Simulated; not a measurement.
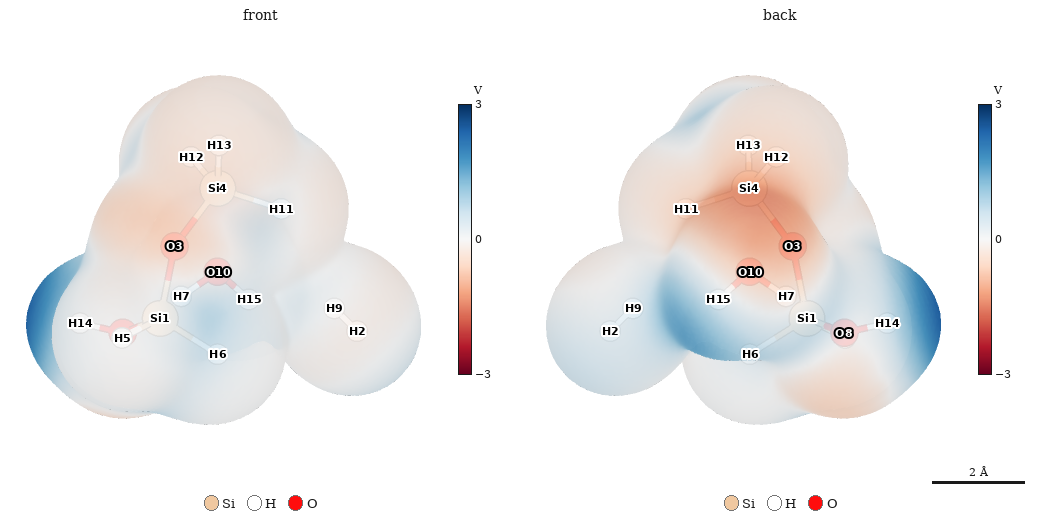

The picture shows: H₆O₂Si₂···H₂···H₂O. The electrostatic potential painted on the density surface at 0.001 e/bohr³, seen from the front and from behind; red is negative and blue positive.

The product side of a reaction path; geometry: PBE0-D4/def2-TZVP.

Level of theory: RKS PBE0-D4/def2-TZVPP.

The calculation's input:

```
crystal:
  periodic: [false, false, false]
  atoms:
    - {symbol: Si, position_ang: [1.238449, 1.014966, -0.672683]}
    - {symbol: H, position_ang: [-0.251013, -0.356206, 3.548295]}
    - {symbol: O, position_ang: [0.883792, -0.488392, -1.158778]}
    - {symbol: Si, position_ang: [0.035793, -1.858472, -0.822423]}
    - {symbol: H, position_ang: [2.437743, 1.445102, -1.430077]}
    - {symbol: H, position_ang: [1.442435, 1.069291, 0.790627]}
    - {symbol: H, position_ang: [-1.441670, 1.173652, 0.035920]}
    - {symbol: O, position_ang: [0.009133, 2.084213, -0.966294]}
    - {symbol: H, position_ang: [-0.201467, -0.590563, 2.840512]}
    - {symbol: O, position_ang: [-1.717353, 0.374427, 0.504314]}
    - {symbol: H, position_ang: [-0.028236, -2.099234, 0.639692]}
    - {symbol: H, position_ang: [-1.318841, -1.794236, -1.415245]}
    - {symbol: H, position_ang: [0.786707, -2.975006, -1.454441]}
    - {symbol: H, position_ang: [-0.110628, 2.380691, -1.870064]}
    - {symbol: H, position_ang: [-1.764943, 0.619865, 1.430647]}
basis:
  gaussian: {orbitals: def2-TZVPP}
hamiltonian: {xc: pbe0, dispersion: d4}
output: {orbitals: {seedname: orbitals}}
```

Run with:

```sh
dft run in.yaml --threads 8 --pin off --events-out ev --progress --plain --max-ram 19148MiB
```

Describe the electrostatic potential map.

Answer. The most negative region (about −1.4 V) lies over O10, the most positive (about +2.3 V) over H14. O10 is a likely acceptor of a hydrogen bond.

The PBE0-D4/def2-TZVPP run behind this (15 atoms in its input) took 2.2 s of wall time on 8 threads of AMD EPYC 7B13. The host was shared with other jobs. The program was a development build.
